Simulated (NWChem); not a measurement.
Single-point calculation, with input and output: C$_{3}$H$_{8}$Si

The run: single-point calculation of C$_{3}$H$_{8}$Si. Method and program: PBE0/6-31G*, RKS (NWChem 7.3.0).

A bond length was changed on purpose from its optimised value.

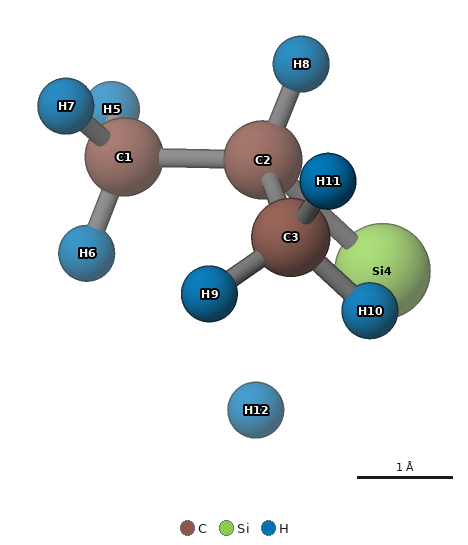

*The input geometry (ball-and-stick view, seen at a tilt; atoms are numbered from 1 in the order of the input). Sticks are drawn by distance; a stretched bond gets none, so the picture shows separate pieces.*

Bond lengths as drawn: C–C 1.51 to 1.53 Å, C–H 1.09 to 1.15 Å and C–Si 1.90 Å.

**Key numbers**

| quantity | value |
| --- | --- |
| outcome | converged |
| total energy | −408.233335 hartree |
| basis functions | 76 |
| dipole moment | 2.36 D |
| hardware | 1 thread of Intel Xeon @ 2.50GHz (Skylake/Cascade Lake), 32 GiB of memory available, shared host |
| wall time | 84 s |
| peak memory | 0.15 GiB |

**The input**
```
start c3h8si
memory 2200 mb

geometry noautosym nocenter noautoz
  C     -0.041357     0.541865    -1.242623
  C      0.309343    -0.801435    -0.640023
  C      1.001643    -0.722635     0.724277
  Si    -0.957257    -1.870835     0.287777
  H     -0.628357     0.422365    -2.156323
  H     -0.638857     1.133765    -0.544223
  H      0.851943     1.121265    -1.502223
  H      0.905943    -1.399535    -1.330223
  H      0.962143     0.280765     1.145177
  H      0.496443    -1.376035     1.518777
  H      2.019243    -1.112635     0.728677
  H     -1.874800    -0.288600     1.067000
end

basis spherical bse
  * library 6-31G*
end

dft
  xc pbe0
  grid xfine
  convergence energy 1e-08
  iterations 100
  mulliken
  noprint "final vectors analysis"
end

task dft
```

Launched with:
```bash
nwchem c3h8si.nw > c3h8si.out
```

**Output**
```
Northwest Computational Chemistry Package (NWChem) 7.3.0
             --------------------------------------------------------

           Job information
           ---------------

    nwchem branch   = 7.3.0
    use scalapack   = T
    input           = c3h8si.nw
    prefix          = c3h8si.
    data base       = ./c3h8si.db
    status          = startup
    nproc           =        1

           Memory information
           ------------------

    heap     =     72089596 doubles =      550.0 Mbytes
    stack    =     72089601 doubles =      550.0 Mbytes
    global   =    144179200 doubles =     1100.0 Mbytes (distinct from heap & stack)
    total    =    288358397 doubles =     2200.0 Mbytes
    verify   = yes
    hardfail = no

           Directory information
           ---------------------

  0 permanent = .
  0 scratch   = .

                                NWChem Input Module
                                -------------------

 Scaling coordinates for geometry "geometry" by  1.889725989
 (inverse scale =  0.529177249)

                             Geometry "geometry" -> ""
                             -------------------------

 Output coordinates in angstroms (scale by  1.889725989 to convert to a.u.)

  No.       Tag          Charge          X              Y              Z
 ---- ---------------- ---------- -------------- -------------- --------------
    1 C                    6.0000    -0.04135700     0.54186500    -1.24262300
    2 C                    6.0000     0.30934300    -0.80143500    -0.64002300
    3 C                    6.0000     1.00164300    -0.72263500     0.72427700
    4 Si                  14.0000    -0.95725700    -1.87083500     0.28777700
    5 H                    1.0000    -0.62835700     0.42236500    -2.15632300
    6 H                    1.0000    -0.63885700     1.13376500    -0.54422300
    7 H                    1.0000     0.85194300     1.12126500    -1.50222300
    8 H                    1.0000     0.90594300    -1.39953500    -1.33022300
    9 H                    1.0000     0.96214300     0.28076500     1.14517700
   10 H                    1.0000     0.49644300    -1.37603500     1.51877700
   11 H                    1.0000     2.01924300    -1.11263500     0.72867700
   12 H                    1.0000    -1.87480000    -0.28860000     1.06700000

      Atomic Mass
      -----------

      C                 12.000000
      Si                27.976930
      H                  1.007825

 Effective nuclear repulsion energy (a.u.)     158.5152785157

            Nuclear Dipole moment (a.u.)
            ----------------------------
        X                 Y               Z
 ---------------- ---------------- ----------------
    -6.9733213342   -62.9346122929    -7.5488827374

            XYZ format geometry
            -------------------
    12
 geometry
 C                    -0.04135700     0.54186500    -1.24262300
 C                     0.30934300    -0.80143500    -0.64002300
 C                     1.00164300    -0.72263500     0.72427700
 Si                   -0.95725700    -1.87083500     0.28777700
 H                    -0.62835700     0.42236500    -2.15632300
 H                    -0.63885700     1.13376500    -0.54422300
 H                     0.85194300     1.12126500    -1.50222300
 H                     0.90594300    -1.39953500    -1.33022300
 H                     0.96214300     0.28076500     1.14517700
 H                     0.49644300    -1.37603500     1.51877700
 H                     2.01924300    -1.11263500     0.72867700
 H                    -1.87480000    -0.28860000     1.06700000

 ==============================================================================
                                internuclear distances
 ------------------------------------------------------------------------------
       center one      |      center two      | atomic units |  angstroms
 ------------------------------------------------------------------------------
    2 C                |   1 C                |     2.86003  |     1.51346
    3 C                |   2 C                |     2.89492  |     1.53193
    4 Si               |   2 C                |     3.58984  |     1.89966
    5 H                |   1 C                |     2.06465  |     1.09256
    6 H                |   1 C                |     2.06587  |     1.09321
    7 H                |   1 C                |     2.07102  |     1.09594
    8 H                |   2 C                |     2.06147  |     1.09089
    9 H                |   3 C                |     2.05757  |     1.08882
   10 H                |   3 C                |     2.16569  |     1.14603
   11 H                |   3 C                |     2.05939  |     1.08978
 ------------------------------------------------------------------------------
                         number of included internuclear distances:         10
 ==============================================================================

 ==============================================================================
                                 internuclear angles
 ------------------------------------------------------------------------------
        center 1       |       center 2       |       center 3       |  degrees
 ------------------------------------------------------------------------------
    2 C                |   1 C                |   5 H                |   111.12
    2 C                |   1 C                |   6 H                |   110.66
    2 C                |   1 C                |   7 H                |   112.00
    5 H                |   1 C                |   6 H                |   107.45
    5 H                |   1 C                |   7 H                |   107.32
    6 H                |   1 C                |   7 H                |   108.09
    1 C                |   2 C                |   3 C                |   114.43
    1 C                |   2 C                |   4 Si               |   122.66
    1 C                |   2 C                |   8 H                |   111.19
    3 C                |   2 C                |   4 Si               |    83.99
    3 C                |   2 C                |   8 H                |   110.15
    4 Si               |   2 C                |   8 H                |   111.41
    2 C                |   3 C                |   9 H                |   112.04
    2 C                |   3 C                |  10 H                |   112.88
    2 C                |   3 C                |  11 H                |   114.03
    9 H                |   3 C                |  10 H                |   103.97
    9 H                |   3 C                |  11 H                |   111.23
   10 H                |   3 C                |  11 H                |   101.82
 ------------------------------------------------------------------------------
                            number of included internuclear angles:         18
 ==============================================================================

 Summary of "ao basis" -> "" (spherical)
 ------------------------------------------------------------------------------
       Tag                 Description            Shells   Functions and Types
 ---------------- ------------------------------  ------  ---------------------
 *                           6-31G*                   on all atoms

                                 NWChem DFT Module
                                 -----------------

                      Basis "ao basis" -> "ao basis" (spherical)
                      -----
  [basis functions not shown]

 Summary of "ao basis" -> "ao basis" (spherical)
 ------------------------------------------------------------------------------
       Tag                 Description            Shells   Functions and Types
 ---------------- ------------------------------  ------  ---------------------
 C                           6-31G*                  6       14   3s2p1d
 Si                          6-31G*                  8       18   4s3p1d
 H                           6-31G*                  2        2   2s

 Summary of "ao basis" -> "ao basis" (spherical)
 ------------------------------------------------------------------------------
       Tag                 Description            Shells   Functions and Types
 ---------------- ------------------------------  ------  ---------------------
 C                           6-31G*                  6       14   3s2p1d
 Si                          6-31G*                  8       18   4s3p1d
 H                           6-31G*                  2        2   2s

  Caching 1-el integrals
  itol2e modified to match energy
  convergence criterion.
  tol_rho modified to match energy
  convergence criterion.

            General Information
            -------------------
          SCF calculation type: DFT
          Wavefunction type:  closed shell.
          No. of atoms     :    12
          No. of electrons :    40
           Alpha electrons :    20
            Beta electrons :    20
          Charge           :     0
          Spin multiplicity:     1
          Use of symmetry is: off; symmetry adaption is: off
          Maximum number of iterations: 100
          AO basis - number of functions:    76
                     number of shells:    42
          Convergence on energy requested:  1.00D-08
          Convergence on density requested:  1.00D-05
          Convergence on gradient requested:  5.00D-04

              XC Information
              --------------
                         PBE0 Method XC Functional
                     Hartree-Fock (Exact) Exchange  0.250
          PerdewBurkeErnzerhof Exchange Functional  0.750
            Perdew 1991 LDA Correlation Functional  1.000 local
           PerdewBurkeErnz. Correlation Functional  1.000 non-local

             Grid Information
             ----------------
          Grid used for XC integration:  xfine
          Radial quadrature: Mura-Knowles
          Angular quadrature: Lebedev.
          Tag              B.-S. Rad. Rad. Pts. Rad. Cut. Ang. Pts.
          ---              ---------- --------- --------- ---------
          C                   0.70      100          11.0      1454
          Si                  1.10      125          11.0      1454
          H                   0.35      100          12.0      1202
          Grid pruning is: on
          Number of quadrature shells:  1225
          Spatial weights used:  Erf1

          Convergence Information
          -----------------------
          Convergence aids based upon iterative change in
          total energy or number of iterations.
          Levelshifting, if invoked, occurs when the
          HOMO/LUMO gap drops below (HL_TOL):  1.00D-02
          DIIS, if invoked, will attempt to extrapolate
          using up to (NFOCK): 10 stored Fock matrices.

                    Damping( 0%)  Levelshifting(0.5)       DIIS
                  --------------- ------------------- ---------------
          dE  on:    start            ASAP                start
          dE off:    2 iters        100 iters           100 iters

      Screening Tolerance Information
      -------------------------------
          Density screening/tol_rho:  1.00D-11
          AO Gaussian exp screening on grid/accAOfunc:  18
          CD Gaussian exp screening on grid/accCDfunc:  20
          XC Gaussian exp screening on grid/accXCfunc:  20
          Schwarz screening/accCoul:  1.00D-09

      Superposition of Atomic Density Guess
      -------------------------------------

 Sum of atomic energies:        -405.78393019

      Non-variational initial energy
      ------------------------------

 Total energy =    -408.115626
 1-e energy   =    -870.671746
 2-e energy   =     304.040841
 HOMO         =      -0.217596
 LUMO         =      -0.020084

   Time after variat. SCF:      0.9

     ---------------------------------------------
      Total Density - Mulliken Population Analysis
     ---------------------------------------------

    Atom       Charge   Shell Charges
 -----------   ------   -------------------------------------------------------
    1 C    6     6.66   2.00  0.72  2.04  0.66  1.21  0.04
    2 C    6     6.50   2.00  0.71  1.99  0.64  1.13  0.04
    3 C    6     6.63   2.00  0.70  1.97  0.69  1.23  0.03
    4 Si  14    13.60   2.00  2.00  5.97  1.20  1.09  0.69  0.58  0.07
    5 H    1     0.77   0.47  0.30
    6 H    1     0.78   0.47  0.31
    7 H    1     0.78   0.47  0.31
    8 H    1     0.76   0.47  0.29
    9 H    1     0.74   0.46  0.28
   10 H    1     0.77   0.45  0.32
   11 H    1     0.74   0.46  0.28
   12 H    1     1.27   0.42  0.85
   Time prior to 1st pass:      0.9

 Grid_pts file          = ./c3h8si.gridpts.0
 Record size in doubles =  12289        No. of grid_pts per rec  =   3070
 Max. records in memory =    639        Max. recs in file   = *********

 Grid integrated density:      40.000000722700
 Requested integration accuracy:   0.10E-07

           Memory utilization after 1st SCF pass:
           Heap Space remaining (MW):       30.68            30678276
          Stack Space remaining (MW):       72.09            72088892

   convergence    iter        energy       DeltaE   RMS-Dens  Diis-err    time
 ---------------- ----- ----------------- --------- --------- ---------  ------
 d= 0,ls=0.0,diis     1   -408.1970376960 -5.67D+02  8.79D-03  2.50D-01     9.4
 Grid integrated density:      40.000000767282
 Requested integration accuracy:   0.10E-07
 d= 0,ls=0.0,diis     2   -408.2224247783 -2.54D-02  5.11D-03  5.65D-02    16.6
 d= 0,ls=0.0,diis     3   -408.2294554816 -7.03D-03  1.79D-03  2.27D-02    25.2
 d= 0,ls=0.0,diis     4   -408.2332860734 -3.83D-03  2.67D-04  2.79D-04    35.0
 d= 0,ls=0.0,diis     5   -408.2333297086 -4.36D-05  8.47D-05  3.27D-05    42.3
  Resetting Diis
 d= 0,ls=0.0,diis     6   -408.2333350869 -5.38D-06  1.90D-05  2.13D-06    50.4
 d= 0,ls=0.0,diis     7   -408.2333353772 -2.90D-07  9.31D-06  2.36D-07    58.8
 d= 0,ls=0.0,diis     8   -408.2333353628  1.44D-08  5.20D-06  3.47D-07    67.0
 d= 0,ls=0.0,diis     9   -408.2333354087 -4.59D-08  6.29D-07  2.33D-09    75.3
 d= 0,ls=0.0,diis    10   -408.2333354091 -3.25D-10  1.48D-07  1.45D-10    83.5

         Total DFT energy =     -408.233335409050
      One electron energy =     -874.054513342238
           Coulomb energy =      347.123784379004
    Exchange-Corr. energy =      -39.817884961478
 Nuclear repulsion energy =      158.515278515662

 Numeric. integr. density =       39.999999853006

     Total iterative time =     82.7s

     ---------------------------------------------
      Total Density - Mulliken Population Analysis
     ---------------------------------------------

    Atom       Charge   Shell Charges
 -----------   ------   -------------------------------------------------------
    1 C    6     6.52   2.00  0.66  2.11  0.66  1.05  0.04
    2 C    6     6.31   2.00  0.65  2.06  0.61  0.95  0.04
    3 C    6     6.61   2.00  0.66  2.09  0.72  1.10  0.04
    4 Si  14    13.79   2.00  2.00  5.96  1.21  1.36  0.66  0.52  0.09
    5 H    1     0.82   0.52  0.30
    6 H    1     0.81   0.52  0.29
    7 H    1     0.83   0.52  0.31
    8 H    1     0.80   0.52  0.28
    9 H    1     0.76   0.51  0.25
   10 H    1     0.82   0.51  0.31
   11 H    1     0.77   0.51  0.26
   12 H    1     1.15   0.41  0.74

     -------------------------------------------
      Total Density - Lowdin Population Analysis
     -------------------------------------------

    Atom       Charge   Shell Charges
 -----------   ------   -------------------------------------------------------
    1 C    6     6.38   1.99  0.55  1.91  0.44  1.43  0.07
    2 C    6     6.33   1.99  0.53  1.90  0.42  1.41  0.08
    3 C    6     6.37   1.99  0.56  1.90  0.43  1.41  0.07
    4 Si  14    13.86   2.00  1.99  5.87  1.00  1.32  0.67  0.90  0.11
    5 H    1     0.86   0.50  0.36
    6 H    1     0.85   0.49  0.36
    7 H    1     0.87   0.50  0.37
    8 H    1     0.85   0.50  0.35
    9 H    1     0.83   0.49  0.34
   10 H    1     0.84   0.48  0.36
   11 H    1     0.84   0.49  0.35
   12 H    1     1.12   0.42  0.69

 center of mass
 --------------
 x =  -0.24750955 y =  -1.71437513 z =  -0.18181442

 moments of inertia (a.u.)
 ------------------
         392.544460329620         -93.438919490324           3.998145595570
         -93.438919490324         337.718703178926         120.796037214730
           3.998145595570         120.796037214730         403.431317824204

     Multipole analysis of the density
     ---------------------------------

     L   x y z        total         alpha         beta         nuclear
     -   - - -        -----         -----         ----         -------
     0   0 0 0     -0.000000    -20.000000    -20.000000     40.000000

     1   1 0 0      0.865788      3.919555      3.919555     -6.973321
     1   0 1 0      0.181651     31.558131     31.558131    -62.934612
     1   0 0 1     -0.286313      3.631285      3.631285     -7.548883

     2   2 0 0    -26.630825    -67.857758    -67.857758    109.084691
     2   1 1 0     -1.597065    -28.806963    -28.806963     56.016860
     2   1 0 1      2.479109      0.952015      0.952015      0.575080
     2   0 2 0    -28.567287   -131.632976   -131.632976    234.698665
     2   0 1 1      0.903425     28.801680     28.801680    -56.699935
     2   0 0 2    -25.562519    -66.863203    -66.863203    108.163886

 Task  times  cpu:       83.5s     wall:       83.5s
 Total times  cpu:       83.5s     wall:       83.5s
```
